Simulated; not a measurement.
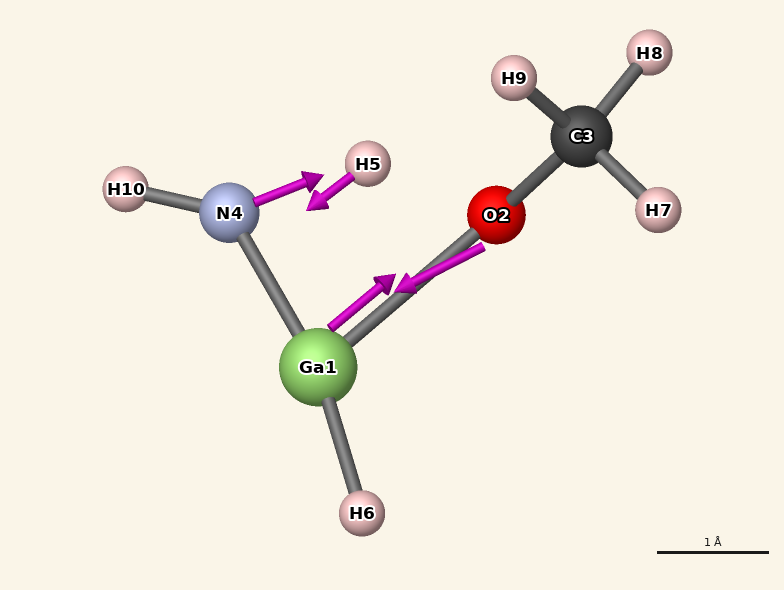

Arrows show the forces on the atoms, 0.6 Å of arrow for 1 eV/Å; forces under a tenth of the largest aren't drawn. Level of theory: PBE0-D4/def2-SVP.

**On which atom is the force largest, and how large is it?**

On O2: 1.54 eV/Å.

**Along which bond is the force strongest?**

Ga1–O2, now 2.194 Å: the forces pull its atoms together, so a first step downhill shortens it.

List the force components in the frame of the picture (x right, y up, z towards the viewer), in eV/Å.

| atom | Fx | Fy | Fz |
| --- | --- | --- | --- |
| Ga1 | 1.00 | 0.83 | −0.32 |
| O2 | −1.35 | −0.69 | 0.24 |
| C3 | −0.03 | −0.02 | 0.00 |
| N4 | 1.06 | 0.42 | −0.15 |
| H5 | −0.70 | −0.53 | 0.23 |
| H6 | 0.00 | −0.01 | 0.00 |
| H7 | 0.00 | 0.00 | −0.01 |
| H8 | 0.00 | 0.00 | 0.00 |
| H9 | 0.00 | 0.01 | 0.02 |
| H10 | 0.02 | −0.02 | 0.00 |

The PBE0-D4/def2-SVP run behind this (10 atoms in its input) took 44 s of wall time on 4 threads (processor not recorded). The program was a development build.
